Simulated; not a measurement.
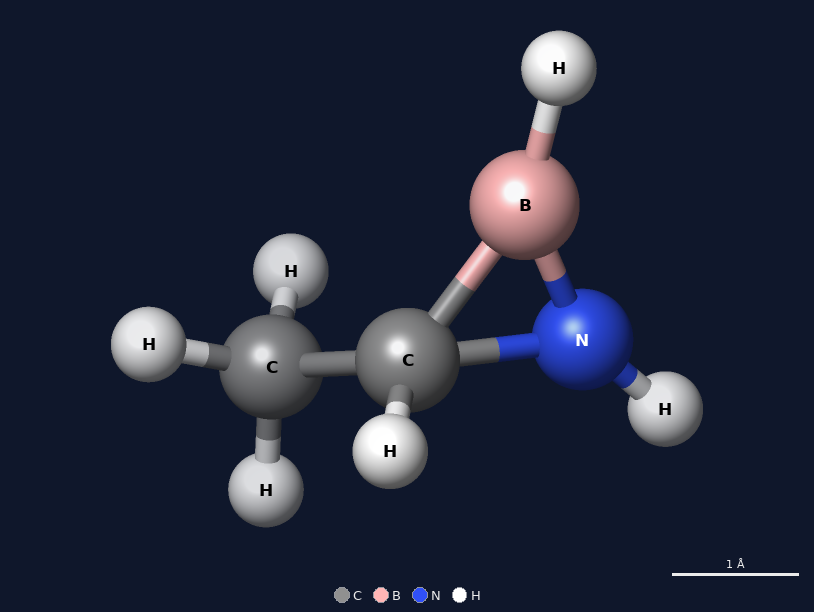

A ball-and-stick model of a molecule.

The geometry was computed by an optimisation with PBE0-D4/def2-TZVP.

Identify the structure.

Formula C₂H₆BN. Its SMILES string is `C[C@@H]1BN1`. Independent rings (smallest set): 1 of 3 members. Among its groups: B–H bond. The point group is C1. Coordination, clear cases only: 1 C tetrahedral.

The parts below concern this one geometry. Atoms keep their numbers from picture to picture.

## Shape

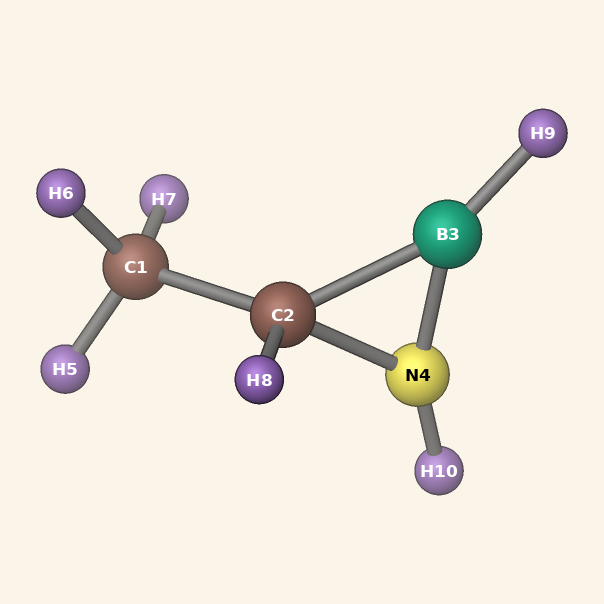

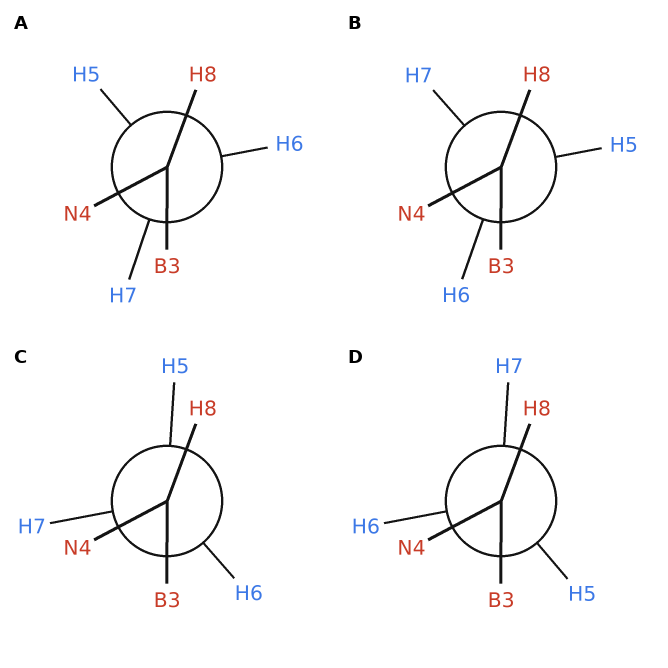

Depth is shown by fading: the farther an atom, the more it takes the colour of the background. Bonds that would overlap in a projection are set slightly apart.

**Which Newman projection shows the view along C2–C1, with C2 in front?**

A. The torsion angle N4–C2–C1–H5 is 77°, synclinal (gauche).

## Thermal motion

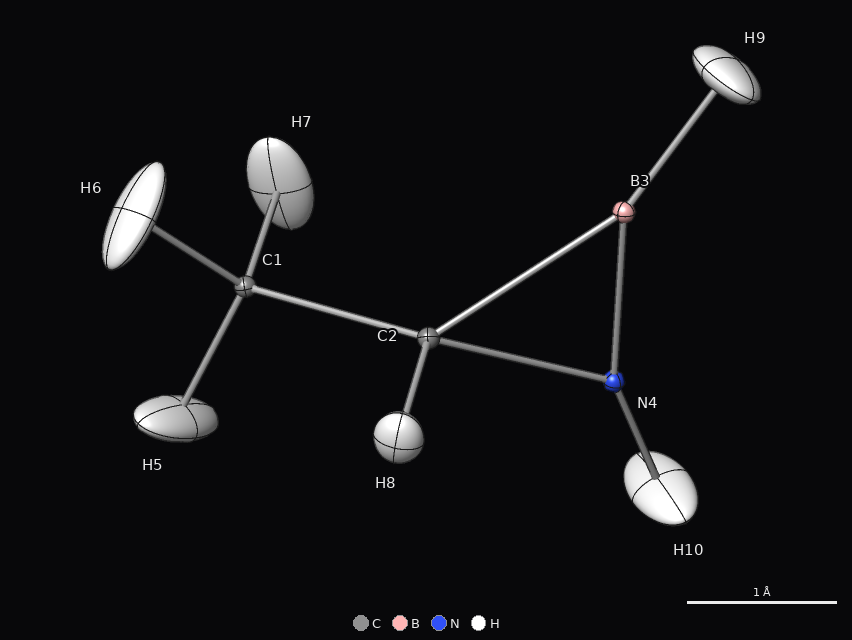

Displacement ellipsoids at the 50 % level, from the internal vibrations of the free molecule (harmonic, no overall translation or rotation; no half-axis is drawn under 0.075 Å). Vibrations computed with RKS PBE0-D4/def2-TZVP. Temperature: 298 K.

**Which atom moves most?**

H10, with U_eq = 0.0348 Å².

**Does H10 move more along its bond or across it?**

Across it: the root-mean-square amplitude is 0.071 Å along the bond and up to 0.284 Å across, since bending and torsion are softer than stretching.

Give the displacement parameters, one line for each set of equivalent atoms.

| atom | U_eq (Å²) | rms amplitudes (Å) |
| --- | --- | --- |
| C1 | 0.0011 | 0.022, 0.030, 0.043 |
| C2 | 0.0016 | 0.029, 0.043, 0.046 |
| B3 | 0.0016 | 0.028, 0.035, 0.053 |
| N4 | 0.0014 | 0.024, 0.035, 0.050 |
| H5 | 0.0308 | 0.079, 0.133, 0.262 |
| H6 | 0.0303 | 0.078, 0.130, 0.261 |
| H7 | 0.0300 | 0.074, 0.143, 0.253 |
| H8 | 0.0120 | 0.083, 0.112, 0.129 |
| H9 | 0.0235 | 0.083, 0.146, 0.206 |
| H10 | 0.0348 | 0.071, 0.138, 0.284 |

## Vibrations

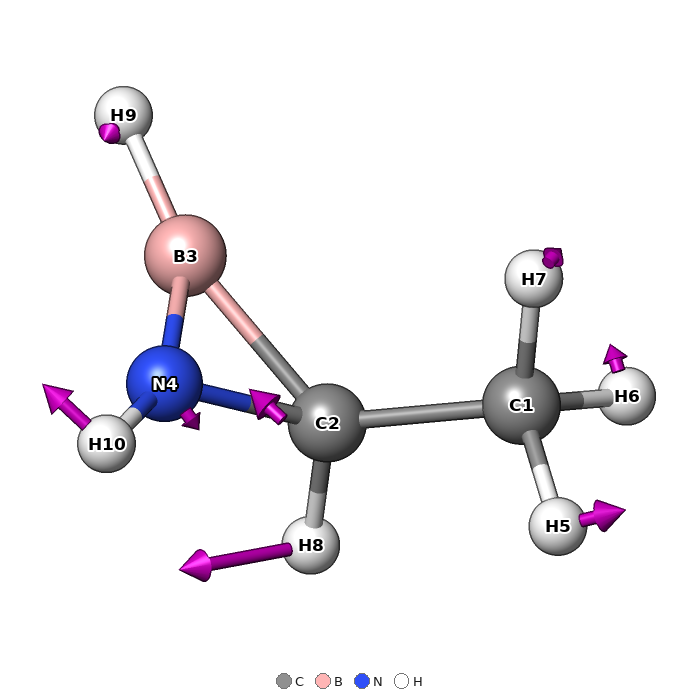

The arrows show one normal mode. Harmonic vibrations computed with RKS PBE0-D4/def2-TZVP at a stationary point of the same level.

**Estimate its harmonic wavenumber.**

1239 cm⁻¹; it is mode 13 of 24 counted from the lowest.

## Levels of theory compared

Program: an electronic-structure code.

Compare HOMO energy (eV), HOMO–LUMO gap (eV) at these levels: B3LYP-D4/def2-TZVPP; B97M-V/def2-TZVPP; BHLYP-D4/def2-TZVPP; BLYP-D4/def2-TZVPP; PBE-D4/def2-TZVPP; PBE0-D4/def2-SVP; SPW92 (LDA)/def2-TZVPP; r2SCAN-D4/def2-TZVPP; r2SCAN0-D4/def2-TZVPP; revPBE-D4/def2-TZVPP.

```tsv
level	HOMO energy (eV)	HOMO–LUMO gap (eV)
B3LYP-D4/def2-TZVPP	−7.30	7.25
B97M-V/def2-TZVPP	−6.54	6.08
BHLYP-D4/def2-TZVPP	−8.69	9.83
BLYP-D4/def2-TZVPP	−6.13	5.47
PBE-D4/def2-TZVPP	−6.23	5.45
PBE0-D4/def2-SVP	−7.44	7.96
SPW92 (LDA)/def2-TZVPP	−6.34	5.30
r2SCAN-D4/def2-TZVPP	−6.44	6.05
r2SCAN0-D4/def2-TZVPP	−7.64	8.07
revPBE-D4/def2-TZVPP	−6.19	5.51
```

## Charges

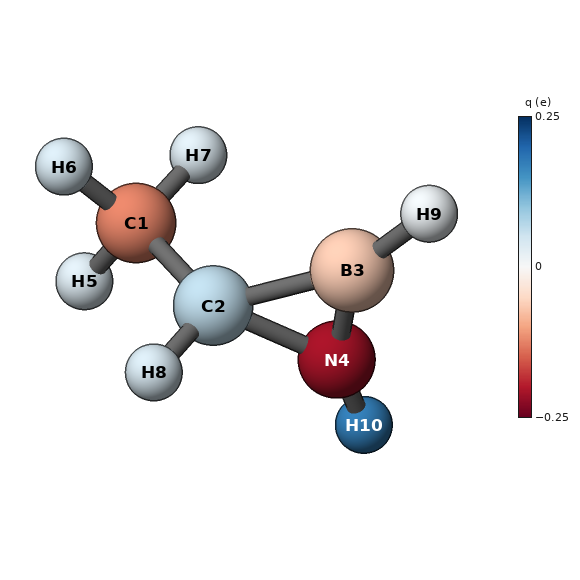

Atoms are coloured by their Mulliken charges. Properties computed with RKS r2SCAN-D4/def2-TZVPP.

**Which atom carries the highest charge (most positive or least negative)?**

H10 (0.17 e).

**And the lowest?**

N4 (−0.21 e).

List the Mulliken charges.

| atom | value (e) |
| --- | --- |
| C1 | −0.12 |
| C2 | 0.06 |
| B3 | −0.06 |
| N4 | −0.21 |
| H5 | 0.03 |
| H6 | 0.04 |
| H7 | 0.03 |
| H8 | 0.04 |
| H9 | 0.01 |
| H10 | 0.17 |

Mulliken values depend strongly on the basis set and can even reverse the polarity of a bond.

Run times: 12 timed runs behind this (inputs of 10 atoms) needed 1.2 s to 2.2 min of wall time each (median 3.5 s), on 2 threads of Arm Neoverse V1. Of these: PBE0-D4/def2-SVP single point, 1.2 s; revPBE-D4/def2-TZVPP single point, 2.3 s; PBE-D4/def2-TZVPP single point, 2.9 s; r2SCAN0-D4/def2-TZVPP single point, 4.4 s; B97M-V/def2-TZVPP single point, 11 s; PBE0-D4/def2-TZVP vibrational analysis, 2.2 min. Launch command: `dft run in.yaml --threads 2 --pin off --events-out ev --progress --plain --max-ram 4352MiB`. Each time covers all that its run computed. The hosts were shared with other jobs. The program was a development build.
